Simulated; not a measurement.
**Strength of the C–O bond: C4H8F2O → C3H6F + CH2FO**

Species: C4H8F2O `FCCCOCF`, singlet; C3H6F `[CH2]CCF`, doublet; CH2FO `[O]CF`, doublet. 

Shapes, held fixed at every level: PBE0-D4/def2-TZVP. Flexible molecules stand in one conformer, not always the lowest. Programs: an electronic-structure code. Electronic energies: no zero-point or thermal term.

| level | kind | ΔE (kJ/mol) | less CCSD(T)/CBS estimate |
| --- | --- | --- | --- |
| MP2/def2-TZVPP | perturbation theory | +414.3 | +29.0 |
| PBE0-D4/def2-TZVPP | global hybrid | +354.3 | -31.0 |
| wB97M-V/def2-TZVPP | range-separated hybrid | +373.0 | -12.3 |
| B2PLYP/def2-TZVPP | double hybrid | +358.1 | -27.2 |
| CCSD(T)/def2-TZVPP | coupled cluster or CI | +374.7 | -10.6 |
| CCSD/def2-TZVPP | coupled cluster or CI | +361.7 | -23.6 |
| CCSD(T)/CBS estimate | coupled cluster or CI | +385.3 | 0.0 |

The highest level, CCSD(T)/CBS estimate, gives ΔE = +385.3 kJ/mol; the levels span +354.3 to +414.3. The column of differences is taken from that level and isn't an error. No measured value is set beside it here. Open shells run unrestricted. The CBS estimate extrapolates MP2 from def2-TZVPP and def2-QZVPP and adds CCSD(T) − MP2 in the triple-zeta set, cores frozen.

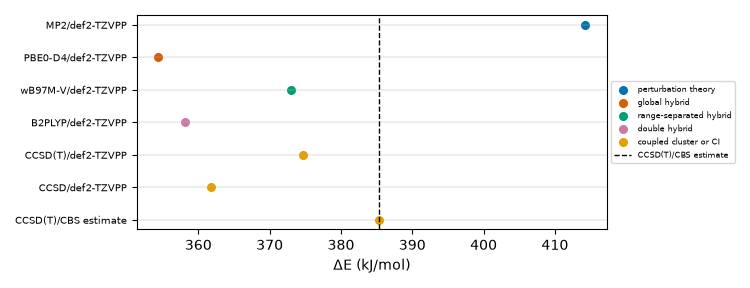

The values of the table, level by level.

Timing: 14 of the runs behind this (inputs of 5 to 15 atoms) took 1.7 s to 3.7 min of wall time each (median 4 s), on 2 to 4 threads of AMD EPYC 7R13 or Arm Neoverse V2 (where recorded), plus one NVIDIA H100 GPU for 5 of the runs. Some hosts and some GPUs were shared with other jobs. The program was a development build.
